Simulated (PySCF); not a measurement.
# C4H7NO: runs on many settings, part 2 of 2

PySCF 2.14.0. Atoms count from 0.

## 4. Excited states and response: mPW1PW91/def2-SVPD

What the job is given:

```
{"job": {"kind": "uv", "xc": "mPW1PW91", "basis": "def2-SVPD", "nstates": 1, "ntriplets": 5, "tda": false, "scf": {"conv": 1e-06, "aux": "def2-universal-jkfit"}}, "charge": 0, "multiplicity": 1}
C     -2.093665     0.844066     0.292828
C     -1.031894    -0.111757    -0.216358
O      0.235729     0.302786     0.324083
C      1.262353    -0.374106    -0.081015
N      1.709643    -1.308970    -0.795976
C      2.697056    -0.513124     0.026417
H     -3.064194     0.550887    -0.096428
H     -2.125140     0.825158     1.379006
H     -1.871978     1.857741    -0.030323
H     -1.232227    -1.139532     0.106046
H     -0.971587    -0.097375    -1.309986
H      3.349980     0.167990    -0.504217
H      3.131537    -1.003275     0.888195
```

Method: TDDFT mPW1PW91/def2-SVPD, vertical, gas phase, core orbitals frozen in the response.

Standard output:

```text
final grid: 104640 points
cycle   1  E = -286.2110954406  dE =  8.973e-01  |g| = 5.196e-01  |ddm| = 4.738e+00
cycle   2  E = -286.1542504065  dE =  5.685e-02  |g| = 7.517e-01  |ddm| = 1.639e+00
cycle   3  E = -286.2662411403  dE = -1.120e-01  |g| = 1.185e-01  |ddm| = 9.993e-01
cycle   4  E = -286.2685066016  dE = -2.265e-03  |g| = 6.203e-02  |ddm| = 1.910e-01
cycle   5  E = -286.2692729108  dE = -7.663e-04  |g| = 1.302e-02  |ddm| = 7.189e-02
cycle   6  E = -286.2693077689  dE = -3.486e-05  |g| = 3.109e-03  |ddm| = 1.953e-02
cycle   7  E = -286.2693098409  dE = -2.072e-06  |g| = 8.491e-04  |ddm| = 5.055e-03
cycle   8  E = -286.2693100119  dE = -1.709e-07  |g| = 2.003e-04  |ddm| = 1.505e-03
converged SCF energy = -286.2693100119

Static polarisability (au): isotropic 57.971, principal 45.588 52.428 75.898

Singlet excitations
state   eV       nm        f      main configurations
  1   6.3366    195.7   0.00001   H-1->L+1 0.49, H->L+1 0.49

Triplet excitations (Tamm-Dancoff, eV): 5.0700 5.5194 6.9726 6.9749 7.4208
```

Wall time 18 s (1 thread of Intel Xeon Platinum 8375C at 2.90GHz, shared host); peak memory 0.72 GiB.

Frontier orbitals and where they lie:

```tsv
orbital	eV	atoms
HOMO−3	-10.25	O2 31 %, N4 23 %, C5 11 %
HOMO−2	-9.99	C1 22 %, O2 18 %, C0 12 %
HOMO−1	-7.65	N4 42 %, C5 20 %, C3 17 %
HOMO	-7.65	N4 42 %, C5 19 %, C3 17 %
LUMO	0.56	C0 23 %, C1 19 %, H6 9 %
LUMO+1	0.72	N4 36 %, C3 33 %, O2 16 %
LUMO+2	1.19	C5 24 %, C3 14 %, H12 9 %
```

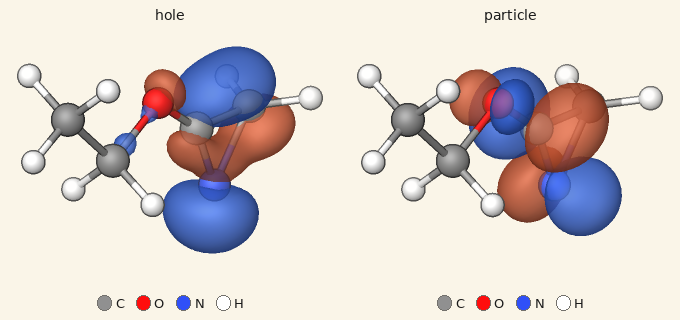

Leading natural transition orbitals of singlet state 1: the electron leaves the hole (left) for the particle orbital (right).

Ground-state properties from the same run:

```tsv
property	computed
dipole moment (D)	2.65
polarisability (Å³)	8.59
HOMO–LUMO gap (eV)	8.21
−ε(HOMO) (eV)	7.65
```

The fields below are evaluated on a grid from the run's orbitals.

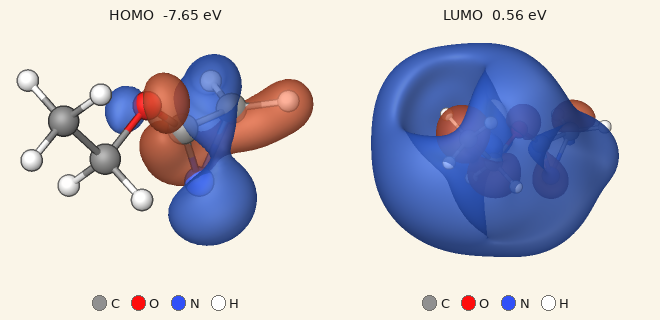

mPW1PW91/def2-SVPD orbitals near the gap, drawn at the value that encloses 70 % of each; the two colours are the two signs.

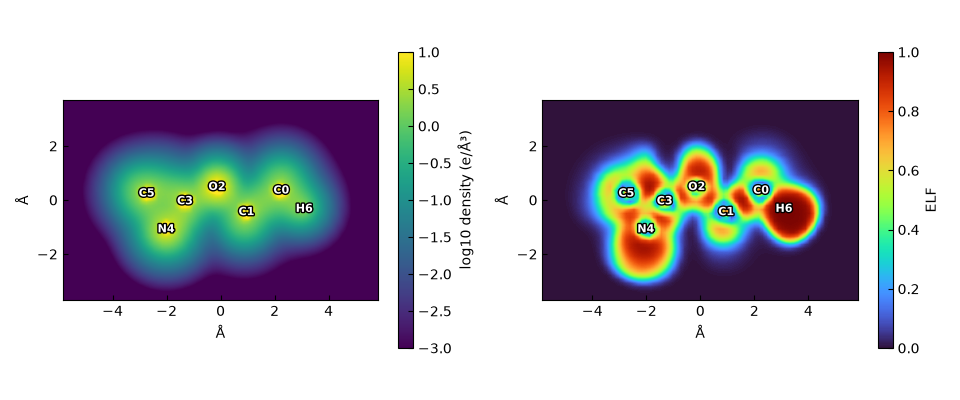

Density (left) and ELF (right) in a plane through or near 7 of the atoms.

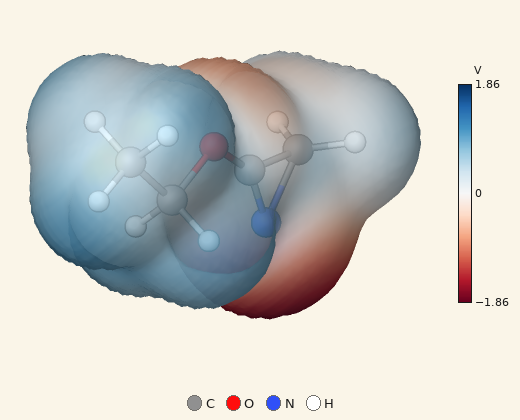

Electrostatic potential on the surface of density 0.002 e/bohr³; red is low, blue high. It runs from -1.86 V near N4 to 1.03 V near H6.

## 5. Shielding tensors: B97-D/def2-TZVP in tetrahydrofuran

The job, as its differences from that of step 4:

```diff
@@ -1,2 +1,2 @@
-{"job": {"kind": "uv", "xc": "mPW1PW91", "basis": "def2-SVPD", "nstates": 1, "ntriplets": 5, "tda": false, "scf": {"conv": 1e-06, "aux": "def2-universal-jkfit"}}, "charge": 0, "multiplicity": 1}
+{"job": {"kind": "nmr", "xc": "B97-D", "basis": "def2-TZVP", "solvent": "tetrahydrofuran", "pop": false}, "charge": 0, "multiplicity": 1}
 C     -2.093665     0.844066     0.292828
```

Level: GIAO B97-D/def2-TZVP NMR shielding, non-relativistic, IEF-PCM tetrahydrofuran.

Standard output:

```text
coarse grid: 10832 points
cycle   1  E = -286.3689371881  dE =  7.561e-01  |g| = 6.750e-01  |ddm| = 2.727e+00
cycle   2  E = -286.2036653290  dE =  1.653e-01  |g| = 1.141e+00  |ddm| = 1.357e+00
cycle   3  E = -286.4574151048  dE = -2.537e-01  |g| = 1.556e-01  |ddm| = 8.940e-01
cycle   4  E = -286.4615781167  dE = -4.163e-03  |g| = 7.298e-02  |ddm| = 1.253e-01
cycle   5  E = -286.4624301331  dE = -8.520e-04  |g| = 4.107e-02  |ddm| = 6.355e-02
cycle   6  E = -286.4627649262  dE = -3.348e-04  |g| = 7.003e-03  |ddm| = 2.827e-02
cycle   7  E = -286.4627738669  dE = -8.941e-06  |g| = 2.545e-03  |ddm| = 5.882e-03
final grid: 104640 points
cycle   8  E = -286.4501715341  dE = -1.364e-04  |g| = 9.897e-03  |ddm| = 7.223e-02
cycle   9  E = -286.4501476982  dE =  2.384e-05  |g| = 1.377e-02  |ddm| = 2.226e-02
cycle  10  E = -286.4501899952  dE = -4.230e-05  |g| = 3.839e-03  |ddm| = 1.380e-02
cycle  11  E = -286.4501927960  dE = -2.801e-06  |g| = 1.111e-03  |ddm| = 2.817e-03
cycle  12  E = -286.4501930376  dE = -2.416e-07  |g| = 4.009e-04  |ddm| = 9.186e-04
cycle  13  E = -286.4501930754  dE = -3.781e-08  |g| = 2.609e-05  |ddm| = 2.911e-04
cycle  14  E = -286.4501930756  dE = -1.241e-10  |g| = 7.546e-06  |ddm| = 2.726e-05
converged SCF energy = -286.4501930756

GIAO shielding tensors (ppm)
atom      isotropic    diamagn.    paramagn.     s11        s22        s33       span
  0 C      168.004     244.192     -76.188    152.943    167.058    184.011     31.068
  1 C      113.045     245.045    -132.000     78.307     97.817    163.011     84.704
  2 O      187.860     389.256    -201.396     71.755    213.788    278.037    206.282
  3 C       12.414     248.597    -236.183   -128.251     75.326     90.168    218.418
  4 N       65.317     324.864    -259.547   -140.780     73.681    263.050    403.829
  5 C      154.022     253.907     -99.884    100.392    157.548    204.127    103.735
  6 H       30.650      28.635       2.015     27.081     28.161     36.708      9.627
  7 H       30.456      29.412       1.044     27.137     28.703     35.527      8.390
  8 H       30.480      29.461       1.019     27.149     28.748     35.544      8.395
  9 H       27.352      31.238      -3.886     23.029     28.124     30.903      7.874
 10 H       27.304      31.402      -4.098     22.887     28.294     30.729      7.842
 11 H       29.957      31.260      -1.303     25.484     27.988     36.398     10.914
 12 H       29.960      31.233      -1.273     25.474     27.984     36.423     10.949
```

It took 19 s on 1 thread of Intel Xeon Platinum 8375C at 2.90GHz, shared host; peak memory 0.8 GiB.

No reference compound was run at this level, so shieldings alone are listed. Atoms listed in one row are averaged.

```tsv
atoms	environment	σ (ppm)
C3	C=N carbon	12.4
C1	sp3 CH2 bonded to O	113.0
C5	three-membered-ring carbon	154.0
C0	methyl carbon	168.0
H9, H10	hydrogen on an sp3 CH2 bonded to O	27.33
H11, H12	hydrogen on a three-membered-ring carbon	29.96
H6, H7, H8	hydrogen on a methyl carbon	30.53
O2	ether oxygen	187.9
N4	imine nitrogen	65.3
```

Ring of atoms C3, N4, C5: NICS(0) -34.7, NICS(1) -6.9, NICS(1)zz -15.1 ppm (means of both faces).

In rings of three or four atoms NICS is ruled by the nearby σ bonds, so it says little on aromaticity.

## 6. NMR shieldings: PBE0/pcSseg-1

What the job is given:

```
{"job": {"kind": "nmr", "xc": "PBE0", "basis": "pcSseg-1", "pop": true, "scf": {"max_cycle": 75}}, "charge": 0, "multiplicity": 1}
C     -1.884298     0.759659     0.263545
C     -0.928705    -0.100581    -0.194722
O      0.212156     0.272507     0.291675
C      1.136118    -0.336695    -0.072914
N      1.538679    -1.178073    -0.716378
C      2.427350    -0.461812     0.023775
H     -2.757775     0.495798    -0.086785
H     -1.912626     0.742642     1.241105
H     -1.684780     1.671967    -0.027291
H     -1.109004    -1.025579     0.095441
H     -0.874428    -0.087638    -1.178987
H      3.014982     0.151191    -0.453795
H      2.818383    -0.902947     0.799376
```

Method: GIAO PBE0/pcSseg-1 NMR shielding, non-relativistic, gas phase.

Standard output:

```text
final grid: 104640 points
cycle   1  E = -285.9008920695  dE =  2.773e+00  |g| = 6.068e-01  |ddm| = 3.480e+00
cycle   2  E = -285.8979370546  dE =  2.955e-03  |g| = 6.343e-01  |ddm| = 1.003e+00
cycle   3  E = -285.9759673063  dE = -7.803e-02  |g| = 1.028e-01  |ddm| = 5.100e-01
cycle   4  E = -285.9776853665  dE = -1.718e-03  |g| = 4.145e-02  |ddm| = 9.496e-02
cycle   5  E = -285.9779996675  dE = -3.143e-04  |g| = 9.745e-03  |ddm| = 3.238e-02
cycle   6  E = -285.9780155574  dE = -1.589e-05  |g| = 2.394e-03  |ddm| = 7.320e-03
cycle   7  E = -285.9780165864  dE = -1.029e-06  |g| = 3.514e-04  |ddm| = 1.932e-03
cycle   8  E = -285.9780166089  dE = -2.257e-08  |g| = 1.148e-04  |ddm| = 4.405e-04
cycle   9  E = -285.9780166116  dE = -2.685e-09  |g| = 1.955e-05  |ddm| = 1.167e-04
cycle  10  E = -285.9780166117  dE = -8.174e-11  |g| = 4.717e-06  |ddm| = 2.374e-05
converged SCF energy = -285.9780166117

GIAO shielding tensors (ppm)
atom      isotropic    diamagn.    paramagn.     s11        s22        s33       span
  0 C      193.339     247.491     -54.151    179.434    194.121    206.463     27.030
  1 C      152.447     248.196     -95.749    127.085    137.788    192.469     65.384
  2 O      260.856     396.645    -135.789    166.546    262.595    353.428    186.882
  3 C       47.297     250.581    -203.284    -88.820    108.017    122.692    211.512
  4 N      114.589     337.615    -223.026    -92.675    130.134    306.310    398.985
  5 C      181.031     254.364     -73.332    128.896    189.180    225.017     96.122
  6 H       34.446      31.841       2.605     29.510     31.217     42.609     13.099
  7 H       34.084      33.446       0.638     29.566     31.673     41.014     11.448
  8 H       34.130      33.518       0.612     29.600     31.749     41.040     11.441
  9 H       31.114      34.898      -3.784     25.501     31.385     36.457     10.956
 10 H       31.068      35.142      -4.074     25.353     31.726     36.125     10.772
 11 H       33.736      34.599      -0.862     27.304     31.109     42.796     15.491
 12 H       33.739      34.572      -0.834     27.271     31.119     42.826     15.556
```

Wall time 17 s (1 thread of Intel Xeon Platinum 8375C at 2.90GHz, shared host); peak memory 0.68 GiB.

All coordinates were scaled by 0.9, so these values belong to a distorted geometry and are kept out of the summary. Its HOMO lies at -7.33 eV, against -6.34 eV in step 5 (B97-D/def2-TZVP), a different level, so the two don't compare directly.

## 7. Side by side: spin-spin couplings

Couplings (Hz), each a mean over the pairs like the one named, with basis size and wall time:

```tsv
run	C5–H11	C1–H9	C0–H6	C0–C1	C3–C5	O2–C3	C1–O2	functions	time
B97-D/aug-pcSseg-1	176.2	153.4	139.7	55.4	54.3	14.2	16.0	219	32 s
PBE0/def2-TZVP	166.5	137.7	120.2	35.0	35.3	36.4	26.4	228	26 s
```

## 8. Results

The summary covers parts 1 to 2.

| quantity | value |
| --- | --- |
| largest coupling of the table (B97-D/aug-pcSseg-1) | ¹J(C,H) C5–H11, 176.2 Hz (mean over like pairs) |
| lowest singlet (mPW1PW91/def2-SVPD) | 6.34 eV (196 nm), f = 0.000 |
| lowest triplet | 5.07 eV |
| potential on the surface of density 0.002 e/bohr³, 1st and 99th percentile | -1.86 V and 1.03 V |
| shieldings of C, H, O (B97-D/def2-TZVP, tetrahydrofuran, a mean where the table joins atoms) | C3 12.4, C1 113.0, C5 154.0, C0 168.0, H9 27.3, H11 30.0, H6 30.5, O2 187.9 ppm and more |
| range of J(C5,H11), mean over like pairs | 166.5 to 176.2 Hz |
| property runs in this session | 5, of which 0 failed and 1 gave unsound results |

**Reading.** Single values in the summary come from the first sound run of each kind (B97-D/aug-pcSseg-1; mPW1PW91/def2-SVPD; B97-D/def2-TZVP), which need not be the best level. In the run at B97-D/aug-pcSseg-1, the largest coupling of the table is C5–H11 (mean over like pairs), 176.2 Hz, of which the Fermi-contact term gives 174.9 Hz. Couplings across rotatable bonds belong to this one conformer; where others are populated, the observed values are averages. The first singlet state (HOMO−1→LUMO+1 0.49, HOMO→LUMO+1 0.49) lies at 6.34 eV and is dark. The lowest triplet lies 1.27 eV below the lowest singlet (triplets in Tamm-Dancoff, singlets in full TDDFT). At B97-D/def2-TZVP: Shielding is most anisotropic at N4 (span 404 ppm, paramagnetic term -260 ppm). The coupling C5–H11, as a mean over pairs of its kind, runs from 166.5 Hz (PBE0/def2-TZVP) to 176.2 Hz (B97-D/aug-pcSseg-1). Couplings from bases without tight functions are rough.
